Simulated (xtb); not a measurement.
# BPH4SeS (SMILES BP(S)[SeH]) at GFN1-xTB (GBSA dmso)

We compute ionisation and attachment energies of BPH4SeS. 

The calculation is run with xtb 6.7.1.

3 further runs of the same task are left out: 2 that didn't finish, 1 set aside as unsound or not needed.

## 1. Starting point

The species is BPH4SeS (8 atoms), meant as a singlet with charge 0. As SMILES, `BP(S)[SeH]`. All atoms were displaced at random from a relaxed shape.

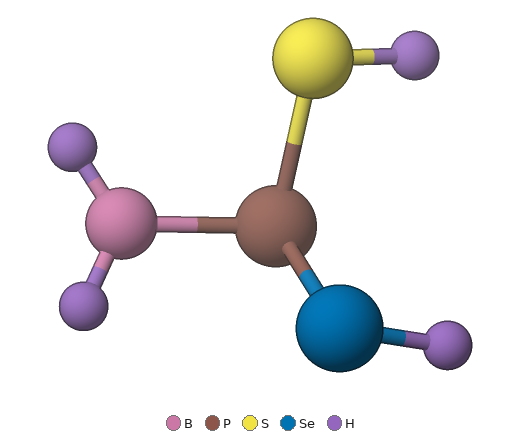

The structure, seen from a chosen angle (boron pink, phosphorus brown, sulfur yellow, selenium blue, hydrogen purple).

## 2. Charged excitations at GFN1-xTB (GBSA dmso)

File geom.xyz:

```xyz
8
start
B     -1.171822     1.128259     0.343186
P      0.243779     0.223382    -0.545369
S      1.616861     0.128400     1.105548
Se    -0.588117    -1.859569    -0.696336
H     -2.203371     0.934621    -0.074945
H     -0.980801     1.837377     1.160075
H      2.728693    -0.156037     0.321096
H      0.417217    -2.282453    -1.665954
```

On the command line:

```
xtb geom.xyz --gbsa dmso --vomega --json --wbo | tee xtb.out
```

Output:

```text
* xtb version 6.7.1
[...]
      * Solvation model:               GBSA
        Solvent                        dmso
[...]
        Solvent mass                       7.8130E+01 g/mol
[...]
          :  # basis functions                  42          :
[...]
          :  # electrons                        24          :
[...]
          :  Hamiltonian                  GFN1-xTB          :
[...]
          :  net charge                          0          :
          :  unpaired electrons                  0          :
[...]
   *** convergence criteria satisfied after 11 iterations ***
[...]
         ::                     SUMMARY                     ::
         :::::::::::::::::::::::::::::::::::::::::::::::::::::
         :: total energy             -13.222861513516 Eh    ::
         :: w/o Gsasa/hb/shift       -13.215113188674 Eh    ::
         :: gradient norm              0.090123588701 Eh/a0 ::
         :: HOMO-LUMO gap              2.432622927271 eV    ::
         ::.................................................::
         :: SCC energy               -13.294466477903 Eh    ::
         :: -> electrostatic           0.006689276804 Eh    ::
         :: -> Gsolv                  -0.009817335695 Eh    ::
         ::    -> Gelec               -0.002069010853 Eh    ::
         ::    -> Gsasa               -0.011666196504 Eh    ::
         ::    -> Ghb                 -0.000302315599 Eh    ::
         ::    -> Gshift               0.004220187262 Eh    ::
         :: repulsion energy           0.075307293689 Eh    ::
         :: dispersion energy         -0.003702329302 Eh    ::
         :: halogen bond corr.         0.000000000000 Eh    ::
[...]
        13        1.0000           -0.2189859              -5.9589 (HOMO)
        14                         -0.1416506              -3.8545 (LUMO)
[...]
     #   Z sym  total        # sym  WBO       # sym  WBO       # sym  WBO
 ---------------------------------------------------------------------------
     1   5      3.404 --     2      1.292     6      0.972     5      0.969
     2  15      3.531 --     1      1.292     3      1.084     4      1.084
     3  16      2.176 --     2      1.084     7      0.977
     4  34      2.219 --     2      1.084     8      0.986
     5   1      0.997 --     1      0.969
     6   1      1.000 --     1      0.972
     7   1      1.027 --     3      0.977
     8   1      1.025 --     4      0.986
 ---------------------------------------------------------------------------
[...]
          | TOTAL ENERGY              -13.471337224569 Eh   |
          | GRADIENT NORM               0.092460054710 Eh/α |
          | HOMO-LUMO GAP               2.104401103617 eV   |
           -------------------------------------------------
[...]
```

Standard error:

```text
normal termination of xtb
```

Wall time 0.046 s (1 thread of Arm Neoverse V1, shared host).

## 3. Outcome

Level: GFN1-xTB (GBSA dmso).

| quantity | value |
| --- | --- |
| total energy | -13.22286 Eh |
| dispersion energy | -9.72 kJ/mol |
| solvent term in the energy | -25.8 kJ/mol |
| vertical ionisation energy (program's own) | 6.60 eV |
| vertical electron affinity (program's own) | 1.92 eV |
